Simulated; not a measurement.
# Relaxation around Te on the Cd site in CdTe

Te on the Cd site in CdTe, a crystal with space group F4̄3m: charge state +2, in a supercell of 54 atoms. The atoms were relaxed with r²SCAN.

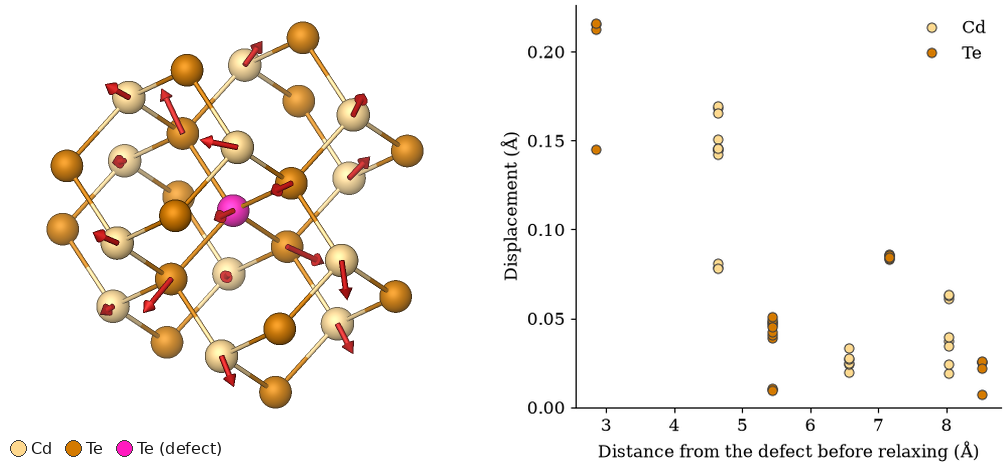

Left: the surroundings of the defect before relaxing, with arrows 7 times as long as the displacements. Right: how far each other atom moves.

The nearest neighbours of the Te atom are four Te. Their distance from it grows from 2.84 to 2.97 Å on average. They don't all do so alike: afterwards they lie between 2.83 and 3.01 Å away. Te itself leaves the site's centre by 0.13 Å. The largest displacement of another atom is 0.22 Å; beyond 7.0 Å, half the shortest distance between a defect and its periodic image, no atom moves by more than 0.09 Å.

The run (relaxation of atoms, r2SCAN, Cd13Te14, 54 atoms, charge +2, k-mesh 1×1×1, cutoff 500 eV) took 16 s on 1 × NVIDIA H100 80GB HBM3 with 5 threads of AMD EPYC 7R13 (Zen 3), shared host.
